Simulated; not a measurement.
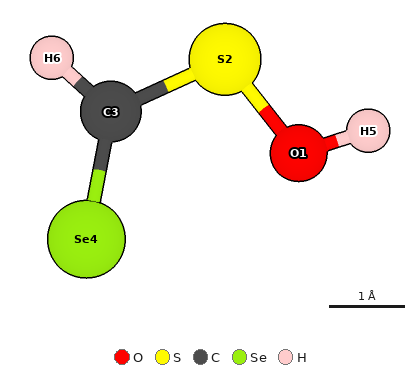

*The starting structure (ball-and-stick view, seen at a tilt; atoms are numbered from 1 in the order of the input).*

Geometry relaxation of CH2OSSe (part 1 of 2)

- system: CH2OSSe, SMILES OSC=[Se]
- method: RKS PBE0-D4/def2-SVP

It belongs to a series of runs on one base structure; here: end point B relaxed. Figures and captions count atoms from 1; the log counts them from 0 in places.

Log
```
The last accepted step is kept in [file] (removed where the run ends without a failure and the disk answers)
Engine: dft, x86_64-unknown-linux-gnu
Functional definition: PBE0
  parameter a = 0.25
  parameter kappa = 0.804
  parameter beta = 0.06672455060314922
  exchange = (1 - a)*pbe_x(kappa = kappa, mu = beta*pi^2/3) + a*exact_x
  correlation = pbe_c(beta = beta)
923 factors; integrals over basis functions are off by at most 2.4e-4 eV
mean field evaluation 1: about -79266.4210 eV, gradient 4.6e1 eV
mean field evaluation 2: about -79260.3691 eV, gradient 7.0e1 eV
mean field evaluation 4: about -79271.1278 eV, gradient 4.1e0 eV
mean field evaluation 8: about -79271.1966 eV, gradient 1.5e-1 eV
mean field evaluation 16: about -79271.1966 eV, gradient 1.2e-5 eV
mean field -79271.19663302 eV, -2913.1627443167 hartree, gradient 1.2e-5 eV, S^2 0.000000; 0 other end points of the search recorded, 0 dependent functions left out
the calculation of the forces begins
reference -79271.19665221 eV, -2913.1627450218 hartree; 33, 33 occupied and 55, 55 virtual orbitals, 923 factors
relax step   1: F+E_penalty+E_count = -79271.33031140 eV  Δ(F+E_penalty+E_count) = +0.000e0 eV  max|allowed force component| = 1.252e0 eV/Å  Δτ_max = 0.0000 Å  (28 SCF iters, accepted)
these checks for a lower state are left out or cut short: starts, cluster_reference, orbital_swaps, neighbouring_geometries, increment
923 factors; integrals over basis functions are off by at most 2.2e-4 eV
mean field -79271.24288091 eV, -2913.1644438951 hartree, gradient 1.8e-5 eV, S^2 0.000000; 0 other end points of the search recorded, 0 dependent functions left out
[... from here on the field's lines of each further geometry are left out, up to the last ...]
relax step   2: F+E_penalty+E_count = -79271.37629178 eV  Δ(F+E_penalty+E_count) = -4.598e-2 eV  max|allowed force component| = 6.250e-1 eV/Å  Δτ_max = 0.0253 Å  (32 SCF iters, accepted)
relax step   3: F+E_penalty+E_count = -79271.39227841 eV  Δ(F+E_penalty+E_count) = -1.599e-2 eV  max|allowed force component| = 8.678e-2 eV/Å  Δτ_max = 0.0255 Å  (32 SCF iters, accepted)
relax step   4: F+E_penalty+E_count = -79271.39251435 eV  Δ(F+E_penalty+E_count) = -2.359e-4 eV  max|allowed force component| = 9.982e-2 eV/Å  Δτ_max = 0.0118 Å  (32 SCF iters, accepted)
relax step   5: F+E_penalty+E_count = -79271.39309486 eV  Δ(F+E_penalty+E_count) = -5.805e-4 eV  max|allowed force component| = 5.180e-2 eV/Å  Δτ_max = 0.0138 Å  (32 SCF iters, accepted)
relax step   6: F+E_penalty+E_count = -79271.39339027 eV  Δ(F+E_penalty+E_count) = -2.954e-4 eV  max|allowed force component| = 1.335e-2 eV/Å  Δτ_max = 0.0049 Å  (28 SCF iters, accepted)
relax step   7: F+E_penalty+E_count = -79271.39342858 eV  Δ(F+E_penalty+E_count) = -3.831e-5 eV  max|allowed force component| = 7.560e-3 eV/Å  Δτ_max = 0.0019 Å  (26 SCF iters, accepted)
relax step   8: F+E_penalty+E_count = -79271.39356656 eV  Δ(F+E_penalty+E_count) = -1.380e-4 eV  max|allowed force component| = 2.352e-2 eV/Å  Δτ_max = 0.0096 Å  (32 SCF iters, accepted)
relax step   9: F+E_penalty+E_count = -79271.39372196 eV  Δ(F+E_penalty+E_count) = -1.554e-4 eV  max|allowed force component| = 1.645e-1 eV/Å  Δτ_max = 0.0153 Å  (32 SCF iters, accepted)
relax step  10: F+E_penalty+E_count = -79271.40082427 eV  Δ(F+E_penalty+E_count) = -7.102e-3 eV  max|allowed force component| = 5.754e-1 eV/Å  Δτ_max = 0.1233 Å  (31 SCF iters, accepted)
relax step  11: F+E_penalty+E_count = -79271.43142206 eV  Δ(F+E_penalty+E_count) = -3.060e-2 eV  max|allowed force component| = 4.584e-1 eV/Å  Δτ_max = 0.1591 Å  (33 SCF iters, accepted)
relax step  12: F+E_penalty+E_count = -79271.44479279 eV  Δ(F+E_penalty+E_count) = -1.337e-2 eV  max|allowed force component| = 2.240e-1 eV/Å  Δτ_max = 0.0470 Å  (32 SCF iters, accepted)
relax step  13: F+E_penalty+E_count = -79271.47113271 eV  Δ(F+E_penalty+E_count) = -2.634e-2 eV  max|allowed force component| = 2.519e-1 eV/Å  Δτ_max = 0.1100 Å  (31 SCF iters, accepted)
relax step  14: F+E_penalty+E_count = -79271.42263123 eV  Δ(F+E_penalty+E_count) = +4.850e-2 eV  max|allowed force component| = 2.050e0 eV/Å  Δτ_max = 0.1951 Å  (38 SCF iters, rejected (line search))
relax step  15: F+E_penalty+E_count = -79271.49537631 eV  Δ(F+E_penalty+E_count) = -2.424e-2 eV  max|allowed force component| = 2.742e-1 eV/Å  Δτ_max = 0.0973 Å  (32 SCF iters, accepted)
relax step  16: F+E_penalty+E_count = -79271.52179159 eV  Δ(F+E_penalty+E_count) = -2.642e-2 eV  max|allowed force component| = 3.915e-1 eV/Å  Δτ_max = 0.1000 Å  (32 SCF iters, accepted)
relax step  17: F+E_penalty+E_count = -79271.55124358 eV  Δ(F+E_penalty+E_count) = -2.945e-2 eV  max|allowed force component| = 4.242e-1 eV/Å  Δτ_max = 0.1500 Å  (32 SCF iters, accepted)
relax step  18: F+E_penalty+E_count = -79271.57393000 eV  Δ(F+E_penalty+E_count) = -2.269e-2 eV  max|allowed force component| = 1.473e-1 eV/Å  Δτ_max = 0.0941 Å  (33 SCF iters, accepted)
relax step  19: F+E_penalty+E_count = -79271.58387110 eV  Δ(F+E_penalty+E_count) = -9.941e-3 eV  max|allowed force component| = 1.457e-1 eV/Å  Δτ_max = 0.0504 Å  (32 SCF iters, accepted)
relax step  20: F+E_penalty+E_count = -79271.56528496 eV  Δ(F+E_penalty+E_count) = +1.859e-2 eV  max|allowed force component| = 1.840e0 eV/Å  Δτ_max = 0.1956 Å  (32 SCF iters, rejected (line search))
relax step  21: F+E_penalty+E_count = -79271.60167661 eV  Δ(F+E_penalty+E_count) = -1.781e-2 eV  max|allowed force component| = 2.088e-1 eV/Å  Δτ_max = 0.0968 Å  (32 SCF iters, accepted)
relax step  22: F+E_penalty+E_count = -79271.62179009 eV  Δ(F+E_penalty+E_count) = -2.011e-2 eV  max|allowed force component| = 5.224e-1 eV/Å  Δτ_max = 0.1000 Å  (32 SCF iters, accepted)
relax step  23: F+E_penalty+E_count = -79271.65034272 eV  Δ(F+E_penalty+E_count) = -2.855e-2 eV  max|allowed force component| = 1.149e0 eV/Å  Δτ_max = 0.1462 Å  (33 SCF iters, accepted)
relax step  24: F+E_penalty+E_count = -79271.68264681 eV  Δ(F+E_penalty+E_count) = -3.230e-2 eV  max|allowed force component| = 7.049e-1 eV/Å  Δτ_max = 0.0939 Å  (32 SCF iters, accepted)
relax step  25: F+E_penalty+E_count = -79271.72138414 eV  Δ(F+E_penalty+E_count) = -3.874e-2 eV  max|allowed force component| = 1.199e0 eV/Å  Δτ_max = 0.1948 Å  (33 SCF iters, accepted)
relax step  26: F+E_penalty+E_count = -79271.67648065 eV  Δ(F+E_penalty+E_count) = +4.490e-2 eV  max|allowed force component| = 1.337e0 eV/Å  Δτ_max = 0.1743 Å  (32 SCF iters, rejected (line search))
relax step  27: F+E_penalty+E_count = -79271.77211139 eV  Δ(F+E_penalty+E_count) = -5.073e-2 eV  max|allowed force component| = 4.460e-1 eV/Å  Δτ_max = 0.0870 Å  (32 SCF iters, accepted)
relax step  28: F+E_penalty+E_count = -79271.78719400 eV  Δ(F+E_penalty+E_count) = -1.508e-2 eV  max|allowed force component| = 3.860e-1 eV/Å  Δτ_max = 0.0997 Å  (31 SCF iters, accepted)
relax step  29: F+E_penalty+E_count = -79271.79239767 eV  Δ(F+E_penalty+E_count) = -5.204e-3 eV  max|allowed force component| = 1.269e-1 eV/Å  Δτ_max = 0.0520 Å  (31 SCF iters, accepted)
relax step  30: F+E_penalty+E_count = -79271.79806493 eV  Δ(F+E_penalty+E_count) = -5.667e-3 eV  max|allowed force component| = 3.071e-2 eV/Å  Δτ_max = 0.0416 Å  (32 SCF iters, accepted)
the calculation of the forces begins
reference -79271.66087595 eV, -2913.1798049295 hartree; 33, 33 occupied and 55, 55 virtual orbitals, 923 factors
relax step  31: F+E_penalty+E_count = -79271.79812892 eV  Δ(F+E_penalty+E_count) = -6.399e-5 eV  max|allowed force component| = 1.038e-2 eV/Å  Δτ_max = 0.0033 Å  (26 SCF iters, accepted)
```

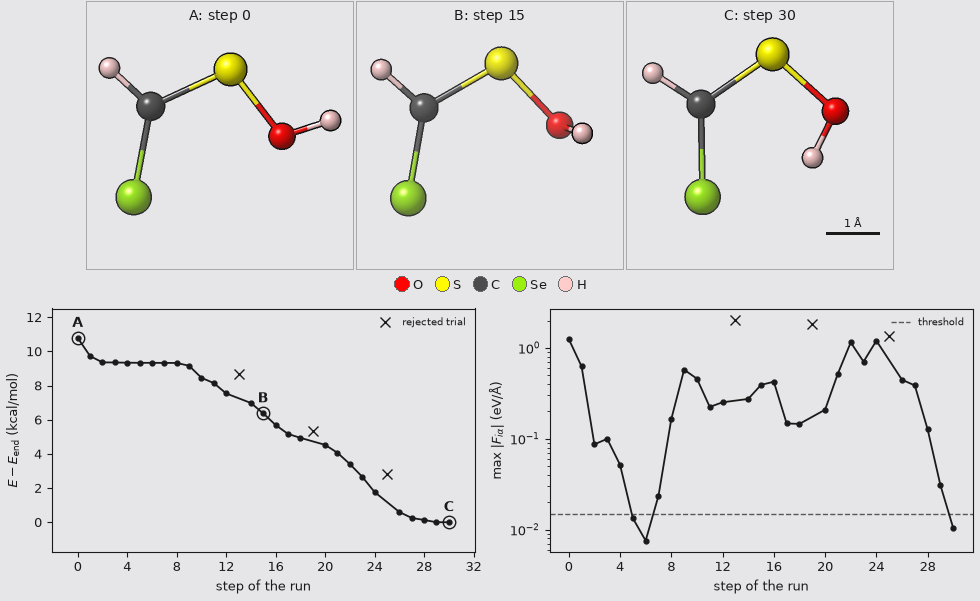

*Frames of the relaxation (ball-and-stick view, seen on its broad side) above the curves, on which the letters mark them (the first geometry is step 0 here and step 1 in the log).*

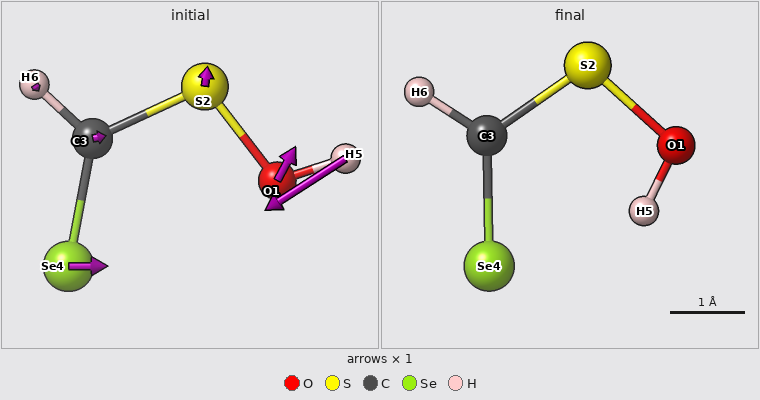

*Before (left) and after (right) the relaxation, at one scale (ball-and-stick view, seen on its broad side). The pink arrows give the displacements, at true length.*

The largest move after the best rigid fit is that of H5, 1.33 Å. Largest moves by element: H 1.33 Å, Se 0.56 Å, O 0.55 Å, S 0.29 Å, C 0.20 Å. Among the contacts that change: C3–H6 1.081 → 1.099 Å, O1–H5 0.985 → 1.002 Å, S2–C3 1.697 → 1.685 Å, O1–S2 1.618 → 1.625 Å. Among the angles that change: S2–O1–H5 109.4° → 105.8°. The energy falls by 10.8 kcal/mol in 30 geometry steps. Largest force component: 1.3 eV/Å at the start, 0.01 eV/Å at the end. The line search rejected the trial steps at points 13, 19, 25 (counted from 0) and went back. (Atoms are counted from 1 in the order of the input.)

```
923 factors; integrals over basis functions are off by at most 5.2e-4 eV
mean field -79271.66085843 eV, -2913.1798042855 hartree, gradient 8.0e-6 eV, S^2 0.000000; 1 other end points of the search recorded, 0 dependent functions left out
the calculation of the forces begins
reference -79271.66087595 eV, -2913.1798049295 hartree; 33, 33 occupied and 55, 55 virtual orbitals, 923 factors
Total energy: -79271.79814645 eV, -2913.1848495273 hartree
Atom 0 at    -0.074482     0.559949    -1.093167 Å, force    -0.002212    -0.002171     0.000540 eV/Å
Atom 1 at     1.216627     0.270012    -0.150354 Å, force     0.004665     0.005176    -0.002000 eV/Å
Atom 2 at     2.304000     1.470474    -0.615866 Å, force     0.001817    -0.010383     0.009951 eV/Å
Atom 3 at     1.963830     2.695149    -1.865473 Å, force    -0.001771     0.005923    -0.006193 eV/Å
Atom 4 at     0.170074     1.352934    -1.654151 Å, force     0.001834     0.001503    -0.000102 eV/Å
Atom 5 at     3.251562     1.415261    -0.061338 Å, force    -0.004332    -0.000048    -0.002196 eV/Å
Dipole moment:     0.227155    -0.148869     0.251121 e Å
```

Trajectory as extended XYZ (Å, eV, eV/Å), 31 frames, from step=1 to step=31
```
6
Properties=species:S:1:pos:R:3:forces:R:3 step=1 energy=-79271.33031
O     0.0616    1.0312   -1.3687   -1.2522   0.0652  -0.8120
S     1.1228    0.6336   -0.2133    0.7601  -0.4793   1.0988
C     2.4942    1.5350   -0.6441   -0.8962   0.4415  -1.1206
Se    2.6264    2.6209   -2.0476    0.1330  -0.1199   0.2429
H    -0.7891    0.5608   -1.2081    0.8692   0.3349   0.0398
H     3.3157    1.3823    0.0415    0.3862  -0.2424   0.5511
6
Properties=species:S:1:pos:R:3:forces:R:3 step=2 energy=-79271.37629
O     0.0604    1.0291   -1.3706   -0.6250   0.1510  -0.5724
S     1.1245    0.6291   -0.2029    0.5198  -0.2003   0.5722
C     2.4769    1.5409   -0.6617   -0.2261   0.2205  -0.4264
Se    2.6442    2.6319   -2.0508    0.0220  -0.1196   0.1740
H    -0.7726    0.5606   -1.1973    0.2319   0.0526   0.0650
H     3.2983    1.3722    0.0428    0.0775  -0.1041   0.1876
6
Properties=species:S:1:pos:R:3:forces:R:3 step=3 energy=-79271.39228
O     0.0409    1.0267   -1.3814    0.0698   0.0826  -0.0868
S     1.1352    0.6310   -0.2042   -0.0392  -0.0180   0.0115
C     2.4753    1.5509   -0.6736    0.0266  -0.0021  -0.0038
Se    2.6683    2.6400   -2.0491    0.0021   0.0127  -0.0063
H    -0.7756    0.5505   -1.1808   -0.0239  -0.0659   0.0857
H     3.2877    1.3646    0.0488   -0.0355  -0.0092  -0.0003
6
Properties=species:S:1:pos:R:3:forces:R:3 step=4 energy=-79271.39251
O     0.0405    1.0228   -1.3879    0.0014   0.0152  -0.0231
S     1.1342    0.6336   -0.2070   -0.0063  -0.0150  -0.0431
C     2.4779    1.5447   -0.6828   -0.0015   0.0634   0.0998
Se    2.6744    2.6468   -2.0472    0.0039  -0.0252  -0.0225
H    -0.7750    0.5503   -1.1690    0.0020  -0.0148   0.0273
H     3.2796    1.3655    0.0534    0.0005  -0.0236  -0.0384
6
Properties=species:S:1:pos:R:3:forces:R:3 step=5 energy=-79271.39310
O     0.0382    1.0234   -1.3909   -0.0490  -0.0441   0.0243
S     1.1333    0.6357   -0.2101    0.0039   0.0317  -0.0371
C     2.4733    1.5564   -0.6772    0.0422  -0.0518   0.0394
Se    2.6812    2.6469   -2.0493   -0.0160  -0.0012   0.0095
H    -0.7727    0.5445   -1.1632    0.0250   0.0336  -0.0194
H     3.2784    1.3568    0.0503   -0.0061   0.0318  -0.0167
6
Properties=species:S:1:pos:R:3:forces:R:3 step=6 energy=-79271.39339
O     0.0385    1.0231   -1.3901   -0.0086  -0.0063  -0.0081
S     1.1337    0.6342   -0.2105    0.0006   0.0004  -0.0058
C     2.4755    1.5529   -0.6769    0.0042  -0.0073   0.0134
Se    2.6773    2.6453   -2.0485   -0.0029  -0.0005   0.0003
H    -0.7743    0.5474   -1.1658    0.0105   0.0085   0.0062
H     3.2809    1.3609    0.0514   -0.0037   0.0051  -0.0060
6
Properties=species:S:1:pos:R:3:forces:R:3 step=7 energy=-79271.39343
O     0.0389    1.0222   -1.3914   -0.0020  -0.0060  -0.0068
S     1.1339    0.6336   -0.2113    0.0020  -0.0034  -0.0015
C     2.4757    1.5524   -0.6768   -0.0033   0.0006   0.0072
Se    2.6767    2.6452   -2.0482   -0.0002   0.0001  -0.0010
H    -0.7744    0.5488   -1.1645    0.0036   0.0076   0.0047
H     3.2809    1.3616    0.0519    0.0000   0.0011  -0.0026
6
Properties=species:S:1:pos:R:3:forces:R:3 step=8 energy=-79271.39357
O     0.0417    1.0165   -1.3978    0.0123  -0.0154   0.0043
S     1.1346    0.6303   -0.2147    0.0062  -0.0122   0.0090
C     2.4760    1.5515   -0.6758   -0.0220   0.0235  -0.0160
Se    2.6743    2.6450   -2.0472    0.0072   0.0025  -0.0026
H    -0.7754    0.5562   -1.1584   -0.0150   0.0116  -0.0045
H     3.2805    1.3643    0.0536    0.0113  -0.0100   0.0099
6
Properties=species:S:1:pos:R:3:forces:R:3 step=9 energy=-79271.39372
O     0.0470    1.0059   -1.4019    0.1645   0.0599  -0.0600
S     1.1378    0.6218   -0.2164   -0.0050   0.0044  -0.0042
C     2.4743    1.5523   -0.6746   -0.0029   0.0120  -0.0049
Se    2.6705    2.6445   -2.0474    0.0029   0.0030   0.0065
H    -0.7777    0.5710   -1.1553   -0.1612  -0.0716   0.0616
H     3.2797    1.3683    0.0552    0.0018  -0.0077   0.0010
6
Properties=species:S:1:pos:R:3:forces:R:3 step=10 energy=-79271.40082
O     0.0885    0.9188   -1.4571   -0.5754  -0.3080   0.2559
S     1.1567    0.5654   -0.2406    0.0086   0.0719  -0.0591
C     2.4666    1.5539   -0.6639    0.0326   0.0440  -0.0358
Se    2.6425    2.6438   -2.0426    0.0087   0.0040   0.0568
H    -0.7961    0.6827   -1.1066    0.5271   0.2170  -0.2237
H     3.2734    1.3992    0.0705   -0.0015  -0.0289   0.0059
```

The PBE0-D4/def2-SVP relaxation behind this (6 atoms in its input) took 4.5 min of wall time on one thread of Intel Xeon at 2.5 GHz (Skylake/Cascade Lake), with a peak memory of 0.2 GiB. Launch command: `dft run input.yaml --threads 1 --pin off --max-ram 2048MiB --backend cpu --events-out ev --progress --plain --runs-dir out`. The host was shared with other jobs. The program was a development build.
